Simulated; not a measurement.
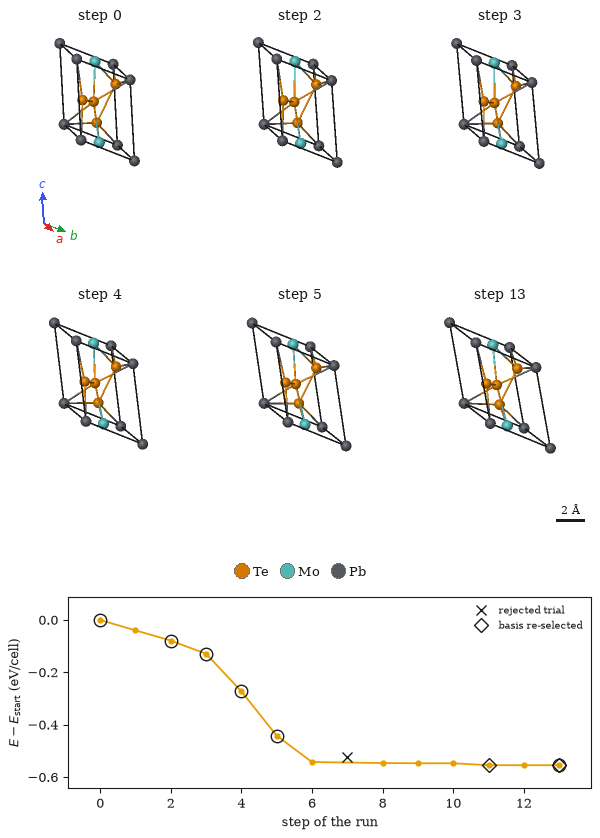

Frames of a relaxation of a crystal of Te₄MoPb (built on the Ta4CoNi-97 type type), marked on the history of the run. A ball-and-stick model of the cell of the calculation, seen slightly off an axis.

Method: DFT, r2SCAN+rVV10, plane waves, PAW. Settings: plane-wave cutoff 500 eV; k-point mesh 6 × 6 × 6; occupations fermi dirac; smearing width 0.03 eV; no spin polarisation; cell and atoms relaxed; force threshold 0.01 eV/Å; at most 120 steps.

Describe the path.

Answer. The largest moves relative to the cell, 0.010 Å, are those of Te atoms. Pb and Mo stay in place. The drawn cell changes as follows: a = b = c 5.883 → 5.961 Å (+1.3 %), α 104.7° → 111.8°, β 104.7° → 111.8°, γ 119.5° → 104.8°; the volume changes by +6.0 %. Near-neighbour distances that change, for instance: Mo–Pb 2.963 → 3.637 Å, Te–Te 3.555 → 4.060 Å, Te–Te 3.118 → 2.918 Å, Mo–Te 3.101 → 3.114 Å. Bond angles that change, for instance: Mo–Te–Pb 57.1° → 71.4°, Mo–Te–Pb 110.1° → 98.6°, Mo–Te–Mo 143.1° → 146.3°. The space group stays I422 (No. 97). The energy falls by 0.554 eV per cell of the calculation in 10 accepted moves (13 points after the start). Largest force component: 0.041 eV/Å at the start, 0.00023 eV/Å at the end. Pressure: 2.48 GPa at the start and 0.00 GPa at the end. The line search rejected the trial step at point 7 of the run. At 2 points the geometry stayed and the basis and grid were re-selected for the new cell (energy shift of 7.4 meV per cell of the calculation at most each time). Cost: 6.7 min on 2 threads of Arm Neoverse V2, on a shared host, peak memory 1.1 GiB. From step 0 to 2: volume +4.2 %, energy −78.5 meV per cell of the calculation. From step 2 to 3: Te atoms move most (0.02 Å), volume −1.8 %, energy −50.6 meV per cell of the calculation. From step 3 to 4: volume +0.1 %, energy −0.143 eV per cell of the calculation. From step 4 to 5: volume +0.7 %, energy −0.169 eV per cell of the calculation. From step 5 to 13: Te atoms move most (0.04 Å), volume +2.8 %, energy −0.113 eV per cell of the calculation.

```json
{"step": "0", "E − E(0), meV/atom": "0.00", "largest force component, eV/Å": "0.0411", "pressure, GPa": "2.48", "volume, Å³/atom": "25.509", "note": ""}
{"step": "1", "E − E(0), meV/atom": "-6.62", "largest force component, eV/Å": "0.0348", "pressure, GPa": "-1.80", "volume, Å³/atom": "27.105", "note": ""}
{"step": "2", "E − E(0), meV/atom": "-13.09", "largest force component, eV/Å": "0.0352", "pressure, GPa": "-0.50", "volume, Å³/atom": "26.585", "note": ""}
{"step": "3", "E − E(0), meV/atom": "-21.52", "largest force component, eV/Å": "0.0242", "pressure, GPa": "1.29", "volume, Å³/atom": "26.104", "note": ""}
{"step": "4", "E − E(0), meV/atom": "-45.38", "largest force component, eV/Å": "0.0723", "pressure, GPa": "1.89", "volume, Å³/atom": "26.141", "note": ""}
{"step": "5", "E − E(0), meV/atom": "-73.59", "largest force component, eV/Å": "0.1232", "pressure, GPa": "1.74", "volume, Å³/atom": "26.321", "note": ""}
{"step": "6", "E − E(0), meV/atom": "-90.35", "largest force component, eV/Å": "0.0108", "pressure, GPa": "0.62", "volume, Å³/atom": "26.760", "note": ""}
{"step": "7", "E − E(0), meV/atom": "-87.03", "largest force component, eV/Å": "0.0549", "pressure, GPa": "-1.51", "volume, Å³/atom": "27.623", "note": "rejected"}
{"step": "8", "E − E(0), meV/atom": "-90.98", "largest force component, eV/Å": "0.0031", "pressure, GPa": "0.18", "volume, Å³/atom": "26.941", "note": ""}
{"step": "9", "E − E(0), meV/atom": "-91.12", "largest force component, eV/Å": "0.0032", "pressure, GPa": "0.09", "volume, Å³/atom": "26.993", "note": ""}
{"step": "10", "E − E(0), meV/atom": "-91.13", "largest force component, eV/Å": "0.0000", "pressure, GPa": "0.00", "volume, Å³/atom": "27.023", "note": ""}
{"step": "11", "E − E(0), meV/atom": "-92.36", "largest force component, eV/Å": "0.0000", "pressure, GPa": "0.05", "volume, Å³/atom": "27.023", "note": "same geometry, new basis"}
{"step": "12", "E − E(0), meV/atom": "-92.38", "largest force component, eV/Å": "0.0002", "pressure, GPa": "0.00", "volume, Å³/atom": "27.045", "note": ""}
{"step": "13", "E − E(0), meV/atom": "-92.38", "largest force component, eV/Å": "0.0002", "pressure, GPa": "0.00", "volume, Å³/atom": "27.045", "note": "same geometry, new basis"}
```
